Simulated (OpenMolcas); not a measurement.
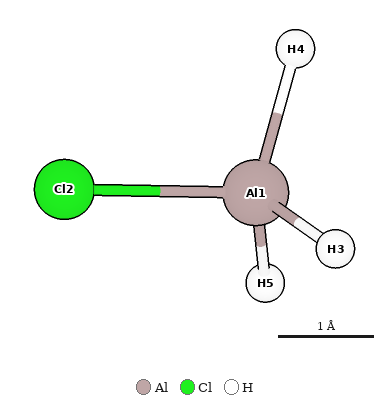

**Figure 1.** The structure (ball-and-stick view, seen at a tilt; atoms are numbered from 1 in the order of the input). Sticks mark near contacts. Bond lengths as drawn: Al–Cl 2.10 Å and Al–H 1.61 Å.

**AlH3Cl (charge −1): excited-state calculation (part 1 of 3)**

System: AlH3Cl, charge −1, SMILES [AlH3-][Cl].
Method: CASSCF/ANO-R1, sfX2C (OpenMolcas 26.06).

The geometry comes from this level: GFN2-xTB.

Input file
```
&GATEWAY
 Coord
 5
 bohr
 Al     0.20628250    -0.00083148    -0.15590241
 Cl    -2.95311281    -0.00398732     2.23790816
 H      0.42724818     2.79394118    -1.33072624
 H     -0.30271523    -2.09081188    -2.30225334
 H      2.62229735    -0.69832939     1.55095492
 Basis=ANO-R0
 Group=NoSym

&SEWARD

&RASSCF
 FileOrb=$CurrDir/step1.ScfOrb
 Spin=1
 Nactel=4 0 0
 Inactive=15
 Ras2=5
 CIRoot=3 3 1
 OrbListing=Nothing
>>> COPY $Project.RunFile RUNFIL1
>>> COPY $Project.RasOrb INPORB

&GATEWAY
 Coord
 5
 bohr
 Al     0.20628250    -0.00083148    -0.15590241
 Cl    -2.95311281    -0.00398732     2.23790816
 H      0.42724818     2.79394118    -1.33072624
 H     -0.30271523    -2.09081188    -2.30225334
 H      2.62229735    -0.69832939     1.55095492
 Basis=ANO-R1
 Group=NoSym

&SEWARD
>>> COPY $Project.RunFile RUNFIL2

&EXPBAS

&RASSCF
 FileOrb=$Project.ExpOrb
 Spin=1
 Nactel=4 0 0
 Inactive=15
 Ras2=5
 CIRoot=3 3 1
 OrbListing=Nothing
 OrbAppear=Compact
```

Hardware: 1 thread of Intel Xeon @ 2.50GHz (Skylake/Cascade Lake), 64 GiB of memory available, shared host.

Launched with:
```bash
export MOLCAS_MEM=1860
pymolcas step2.inp > step2.log
```

Output
```
--- Start Module: gateway ---

                                              &GATEWAY

                       available to each process: 1.9 GB of memory, 1 thread

++    Symmetry information:
      ---------------------

                    Character Table for C1

                             E
                    a        1  x, y, xy, Rz, z, xz, Ry, yz, Rx, I
--

++    Basis set information:
      ----------------------

      Basis set label: AL.ANO-R...3S2P.

      Electronic valence basis set:
      ------------------
      Associated Effective Charge  13.000000 au
      Associated Actual Charge     13.000000 au
      Nuclear Model: Finite nucleus - Gaussian distribution
        Gaussian exponent, Xi/bohr**(-2):  4.43360E+08

      Shell  nPrim  nBasis  Cartesian Spherical Contaminant
         s      16       3        X
         p      11       2        X

      Basis set label: CL.ANO-R...3S2P.

      Electronic valence basis set:
      ------------------
      Associated Effective Charge  17.000000 au
      Associated Actual Charge     17.000000 au
      Nuclear Model: Finite nucleus - Gaussian distribution
        Gaussian exponent, Xi/bohr**(-2):  3.84638E+08

      Shell  nPrim  nBasis  Cartesian Spherical Contaminant
         s      17       3        X
         p      11       2        X

      Basis set label: H.ANO-R...1S.

      Electronic valence basis set:
      ------------------
      Associated Effective Charge   1.000000 au
      Associated Actual Charge      1.000000 au
      Nuclear Model: Finite nucleus - Gaussian distribution
        Gaussian exponent, Xi/bohr**(-2):  2.12482E+09

      Shell  nPrim  nBasis  Cartesian Spherical Contaminant
         s       7       1        X
--

++    Molecular structure info:
      -------------------------

                    ************************************************
                    **** Cartesian Coordinates / bohr, angstrom ****
                    ************************************************

     Center  Label                x              y              z                     x              y              z
        1      AL1              0.206283      -0.000831      -0.155902              0.109160      -0.000440      -0.082500
        2      CL2             -2.953113      -0.003987       2.237908             -1.562720      -0.002110       1.184250
        3      H3               0.427248       2.793941      -1.330726              0.226090       1.478490      -0.704190
        4      H4              -0.302715      -2.090812      -2.302253             -0.160190      -1.106410      -1.218300
        5      H5               2.622297      -0.698329       1.550955              1.387660      -0.369540       0.820730

                    ***************************************
                    *    InterNuclear Distances / bohr    *
                    ***************************************

               1 AL1           2 CL2           3 H3            4 H4            5 H5
    1 AL1      0.000000
    2 CL2      3.963851        0.000000
    3 H3       3.039702        5.656005        0.000000
    4 H4       3.038736        5.656192        5.033639        0.000000
    5 H5       3.039242        5.660319        5.031727        5.034076        0.000000

                    *******************************************
                    *    InterNuclear Distances / angstrom    *
                    *******************************************

               1 AL1           2 CL2           3 H3            4 H4            5 H5
    1 AL1      0.000000
    2 CL2      2.097580        0.000000
    3 H3       1.608541        2.993029        0.000000
    4 H4       1.608030        2.993128        2.663687        0.000000
    5 H5       1.608298        2.995312        2.662675        2.663918        0.000000
--

            Nuclear Potential Energy             78.19668985 au

--- Stop Module: gateway /rc=_RC_ALL_IS_WELL_ ---

--- Start Module: seward ---

                                              &SEWARD

                       available to each process: 1.9 GB of memory, 1 thread

               SEWARD will generate:
                  Multipole Moment integrals up to order  2
                  Kinetic Energy integrals
                  Nuclear Attraction integrals (finite nuclei - Gaussian type)
                  One-Electron Hamiltonian integrals
                  Velocity integrals
                  Relativistic X2C integrals
                  Orbital angular momentum around ( -1.4611  -0.0024   1.1074 )
                  Velocity quadrupole around ( -1.4611  -0.0024   1.1074 )
                  Atomic mean-field integrals
                  Two-Electron Repulsion integrals

                   Integrals are discarded if absolute value <: 1.00E-14
                   Integral cutoff threshold is set to       <: 1.00E-16

            Nuclear Potential Energy             78.19668985 au

      Basis set specifications :
      Symmetry species         a
      Basis functions           21

--- Stop Module: seward /rc=_RC_ALL_IS_WELL_ ---
--- Module seward spent 1 second ---

--- Start Module: rasscf ---

                                              &RASSCF

                       available to each process: 1.9 GB of memory, 1 thread

      Header of the ONEINT file:
      --------------------------

      OrdInt status: non-squared

      Cartesian coordinates in angstrom:
      -----------------------------------------------------
      No.  Label        X            Y            Z
      -----------------------------------------------------
       1   AL1        0.10916000  -0.00044000  -0.08250000
       2   CL2       -1.56272000  -0.00211000   1.18425000
       3   H3         0.22609000   1.47849000  -0.70419000
       4   H4        -0.16019000  -1.10641000  -1.21830000
       5   H5         1.38766000  -0.36954000   0.82073000
      -----------------------------------------------------
      Nuclear repulsion energy =   78.19668985

++    Wave function specifications:
      -----------------------------

      Number of closed shell electrons          30
      Number of electrons in active shells       4
      Max number of holes in RAS1 space          0
      Max nr of electrons in RAS3 space          0
      Number of inactive orbitals               15
      Number of active orbitals                  5
      Number of secondary orbitals               1
      Spin quantum number                      0.0
      State symmetry                             1
--

++    Orbital specifications:
      -----------------------

      Symmetry species                           1
                                                 a
      Frozen orbitals                            0
      Inactive orbitals                         15
      Active orbitals                            5
      RAS1 orbitals                              0
      RAS2 orbitals                              5
      RAS3 orbitals                              0
      Secondary orbitals                         1
      Deleted orbitals                           0
      Number of basis functions                 21
--

++    CI expansion specifications:
      ----------------------------

      Number of CSFs                            50
      Number of spin combinations               55
      Number of determinants                   100
      Number of root(s) required                 3
      Root chosen for geometry opt.              3
      CI roots used                              1     2     3
      weights                                0.333 0.333 0.333
      highest root included in the CI            3
      max. size of the explicit Hamiltonian     50
--

++    Optimization specifications:
      ----------------------------

      RASSCF algorithm: Conventional
      Maximum number of macro iterations       200
      Maximum number of SX iterations          100
      Threshold for RASSCF energy            1.000E-08
      Threshold for max MO rotation          1.000E-01
      Threshold for max BLB element          1.000E-04
      Level shift parameter                  5.000E-01
      Make Quasi-Newton update
--

      The MO-coefficients are taken from the file:
      step1.ScfOrb
      Title: SCF orbitals

      Total molecular charge   -1.00

      ************************************************************************************************************************
      *                                            Wave function control section                                             *
      ************************************************************************************************************************

                                         RASSCF iterations: Energy and convergence statistics
                                         ----------------------------------------------------

          iter iter root      energy       change     param      element    value   shift minimum  type update hh:mm:ss
 Nr of preliminary CI iterations:   1
        1   1   13    0  -704.61397815    0.00E+00  -4.42E-02   15  19 1  2.99E-02*  0.24   0.00    SX    NO    0:00:00
        2   1   10    0  -704.61710769   -3.13E-03* -4.83E-02   15  19 1  1.63E-02*  0.25   0.00    SX    NO    0:00:00
        3   1   10    0  -704.61928790   -2.18E-03* -4.90E-02   15  19 1  9.99E-03*  0.25   0.00    SX    NO    0:00:00
        4   1   10    0  -704.62134120   -2.05E-03* -4.76E-02   13  16 1  7.97E-03*  0.26   0.00    SX    NO    0:00:00
        5   1    9    0  -704.62330005   -1.96E-03* -2.40E-01*  14  17 1 -7.68E-03*  0.26   2.50    QN   YES    0:00:00
        6   1    8    0  -704.62979060   -6.49E-03*  4.04E-02   14  20 1  2.24E-03*  0.31   1.10    QN   YES    0:00:00
        7   1    8    0  -704.62987411   -8.35E-05*  1.12E-02   14  20 1  1.51E-03*  0.31   0.77    QN   YES    0:00:00
        8   1    8    0  -704.62989603   -2.19E-05* -6.21E-03   14  20 1  7.00E-04*  0.31   1.43    QN   YES    0:00:00
        9   1    7    0  -704.62990318   -7.16E-06* -3.52E-03   14  17 1 -2.70E-04*  0.31   1.45    QN   YES    0:00:00
       10   1    7    0  -704.62990535   -2.17E-06* -2.24E-03   14  20 1 -2.88E-04*  0.31   1.43    QN   YES    0:00:00
       11   1    7    0  -704.62990609   -7.34E-07*  1.86E-03   14  20 1 -1.98E-04*  0.31   1.58    QN   YES    0:00:00
       12   1    7    0  -704.62990650   -4.12E-07*  3.17E-03   19  21 1  6.86E-05   0.31   1.84    QN   YES    0:00:00
       13   1    7    0  -704.62990698   -4.77E-07* -9.57E-03   14  20 1  1.61E-04*  0.31   2.50    QN   YES    0:00:00
       14   1    8    0  -704.62990826   -1.28E-06* -3.61E-02   14  20 1  5.02E-04*  0.31   2.50    QN   YES    0:00:00
       15   1    8    0  -704.62991318   -4.92E-06* -1.85E-01*  14  20 1  1.41E-03*  0.31   2.50    QN   YES    0:00:00
       16   1    9    0  -704.62993169   -1.85E-05*  6.07E-02   14  20 1  5.48E-03*  0.31   0.94    QN   YES    0:00:00
       17   1   10    0  -704.62994948   -1.78E-05*  2.73E-01*  14  20 1  6.60E-03*  0.31   2.50    QN   YES    0:00:00
       18   1   11    0  -704.62999231   -4.28E-05* -5.08E-02   14  20 1  1.11E-02*  0.31   0.74    QN   YES    0:00:00
       19   1   11    0  -704.63008873   -9.64E-05* -1.22E-01*  14  20 1  9.93E-03*  0.31   2.50    QN   YES    0:00:00
       20   1   10    0  -704.63052684   -4.38E-04* -2.51E-01*  14  20 1  7.95E-03*  0.31   2.50    QN   YES    0:00:00
       21   1   10    0  -704.63105257   -5.26E-04* -1.68E-01*  14  20 1  5.54E-03*  0.31   1.77    QN   YES    0:00:00
       22   1    9    0  -704.63141972   -3.67E-04*  8.91E-02   15  21 1  5.26E-03*  0.31   1.43    QN   YES    0:00:00
       23   1    9    0  -704.63156535   -1.46E-04*  6.47E-02   15  21 1  4.70E-03*  0.31   2.13    QN   YES    0:00:00
       24   1    8    0  -704.63169329   -1.28E-04* -5.59E-02   14  20 1 -2.49E-03*  0.31   1.55    QN   YES    0:00:00
       25   1    8    0  -704.63173460   -4.13E-05* -3.55E-02   15  18 1  1.16E-03*  0.31   1.26    QN   YES    0:00:00
       26   1    8    0  -704.63174504   -1.04E-05*  1.60E-02   15  21 1 -1.21E-03*  0.31   0.82    QN   YES    0:00:00
       27   1    8    0  -704.63175120   -6.16E-06*  8.59E-03   15  21 1 -7.19E-04*  0.31   1.69    QN   YES    0:00:00
       28   1    7    0  -704.63175508   -3.88E-06*  3.12E-03   15  18 1 -2.61E-04*  0.31   1.50    QN   YES    0:00:00
       29   1    7    0  -704.63175662   -1.54E-06* -2.71E-03   15  18 1 -2.75E-04*  0.31   1.47    QN   YES    0:00:00
       30   1    7    0  -704.63175720   -5.76E-07* -3.68E-03   15  21 1  1.99E-04*  0.31   1.49    QN   YES    0:00:00
       31   1    6    0  -704.63175742   -2.26E-07*  3.21E-03   15  21 1  1.06E-04*  0.31   1.49    QN   YES    0:00:00
       32   1    6    0  -704.63175750   -7.48E-08*  1.25E-03   14  21 1 -4.01E-05   0.31   1.34    QN   YES    0:00:00
       33   1    6    0  -704.63175751   -1.47E-08* -2.21E-04   15  19 1  1.25E-05   0.31   1.33    QN   YES    0:00:00
       34   1    6    0  -704.63175752   -3.97E-09   1.65E-04   19  21 1  8.93E-06   0.31   1.73    QN   YES    0:00:00
      Convergence after 34 iterations
       35   1    6    0  -704.63175752   -3.17E-09   1.65E-04   14  21 1  1.09E-05   0.31   1.73    QN   YES    0:00:00

      ************************************************************************************************************************
                                                      Wave function printout:
                       occupation of active orbitals, and spin coupling of open shells (u,d: Spin up or down)
      ************************************************************************************************************************

      Note: transformation to natural orbitals
      has been made, which may change the order of the CSFs.

      printout of CI-coefficients larger than  0.05 for root  1
      energy=    -704.820913
      conf/sym  11111     Coeff  Weight
             1  22000  -0.99321 0.98647
             2  2ud00   0.07575 0.00574
             7  u200d  -0.07588 0.00576

      printout of CI-coefficients larger than  0.05 for root  2
      energy=    -704.537201
      conf/sym  11111     Coeff  Weight
             3  2u0d0   0.95542 0.91283
             6  u20d0   0.28849 0.08323

      printout of CI-coefficients larger than  0.05 for root  3
      energy=    -704.537158
      conf/sym  11111     Coeff  Weight
             3  2u0d0   0.28849 0.08323
             6  u20d0  -0.95542 0.91283

      Natural orbitals and occupation numbers for root  1
      sym 1:   1.997342   1.997347   0.002390   0.000526   0.002394

      Natural orbitals and occupation numbers for root  2
      sym 1:   1.999551   1.000135   0.000144   0.999823   0.000346

      Natural orbitals and occupation numbers for root  3
      sym 1:   1.000149   1.999554   0.000373   0.999809   0.000115

      ************************************************************************************************************************
      *                                                    Final results                                                     *
      ************************************************************************************************************************

++    Final optimization conditions:
      ------------------------------

      Average CI energy                            -704.63175752
      RASSCF energy for state  3                   -704.53715838
      Super-CI energy                                -0.00000000
      RASSCF energy change                           -0.00000000
      Max change in MO coefficients               2.880E-04
      Max non-diagonal density matrix element     1.649E-04
      Maximum BLB matrix element                  1.088E-05
      (orbital pair  14,  21 in symmetry   1)
      Norm of electronic gradient            4.651E-02
--

      Final state energy(ies):
      ------------------------

::    RASSCF root number  1 Total energy:   -704.82091271
::    RASSCF root number  2 Total energy:   -704.53720148
::    RASSCF root number  3 Total energy:   -704.53715838
      Von Neumann Entropy (Root   1) =  0.03018

      Mulliken population analysis for root number:  1
      -----------------------------------------------
```

Timing: the OpenMolcas run behind this (5 atoms in its input) took 14 s on one thread of Intel Xeon Platinum 8259CL (Skylake/Cascade Lake). The machine was shared with other jobs, which can slow a run.
